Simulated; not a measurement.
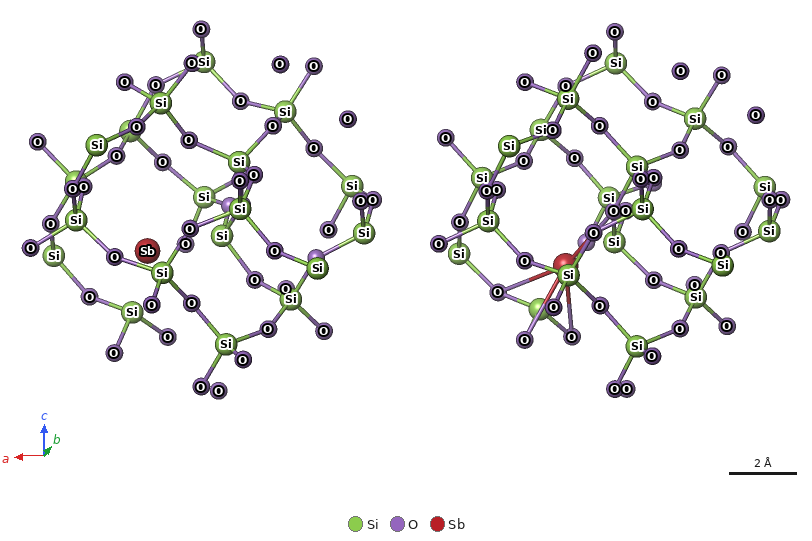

Two geometries of a defect cell of composition Si$_{24}$O$_{47}$Sb (cell charge −1), drawn at one scale. One is the start of a relaxation, the other its converged end. The picture is a ball-and-stick view of the atoms within 5.8 Å of the atom that moves most (axes of the cell of the calculation (origin shifted)), seen from a free direction.

The calculation used DFT, PBEsol, PAW, plane waves. Settings: plane-wave cutoff 420 eV; k-point mesh 1 × 1 × 1; mesh shifted by (0.25, 0.25, 0.25); no spin polarisation; atoms relaxed in a fixed cell; force threshold 0.03 eV/Å; at most 80 steps.

### Which one is relaxed?

The left one is the relaxed one. Over 14 geometry steps the energy falls by 26.117 eV per cell of the calculation. The largest force component goes from 39 to 0.022 eV/Å. The atom that moves furthest is an O atom (1.06 Å roughly along [−2 −1 0]). Largest moves by element: O 1.06 Å, Sb 1.00 Å, Si 0.45 Å. The cell stays as it was. Some distances before and after: O–Sb 2.648 → 3.645 Å, Sb–Si 1.620 → 2.408 Å, Sb–Si 1.631 → 2.379 Å, O–Sb 2.605 → 3.277 Å. Bond angles that change, for instance: Si–O–Si 143.2° → 158.6°, Si–O–Si 142.8° → 129.9°, Si–O–Si 142.4° → 155.2°.

Limits of the set-up: the cell is charged, on a uniform background, and energies carry no finite-size correction.

Run time: the run behind this (72 atoms in its input, 3 SCF iterations) needed 2 min on 7 threads of Arm Neoverse V2. The host was shared with other jobs. The program was a development build.
